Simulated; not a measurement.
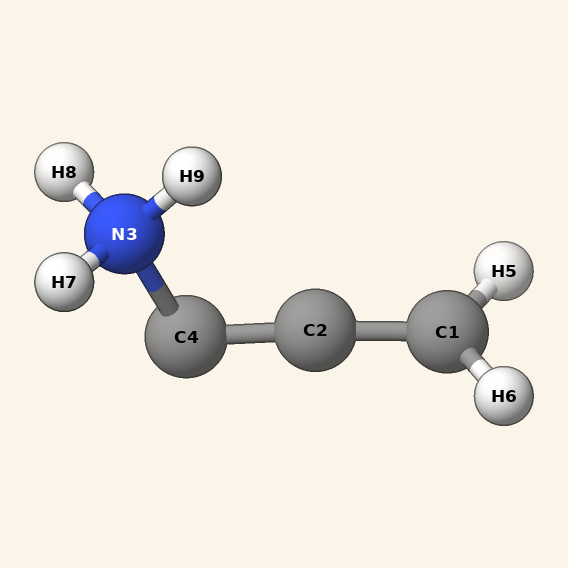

Atoms carry their numbers in the input. The computed structure is the end point of a PBE0-D4/def2-TZVP optimisation. No frequency run is at hand to confirm it as a minimum.

Give these bond angles: C2–C1–H5, C1–C2–C4, C4–N3–H7, C4–N3–H9, C2–C4–N3.

| angle | degrees |
| --- | --- |
| C2–C1–H5 | 121.4 |
| C1–C2–C4 | 175.4 |
| C4–N3–H7 | 108.8 |
| C4–N3–H9 | 115.0 |
| C2–C4–N3 | 110.3 |

Time and hardware: the PBE0-D4/def2-TZVP run behind this (9 atoms in its input) took 30 s of wall time on 2 threads of Arm Neoverse V1. The host was shared with other jobs. The program was a development build.
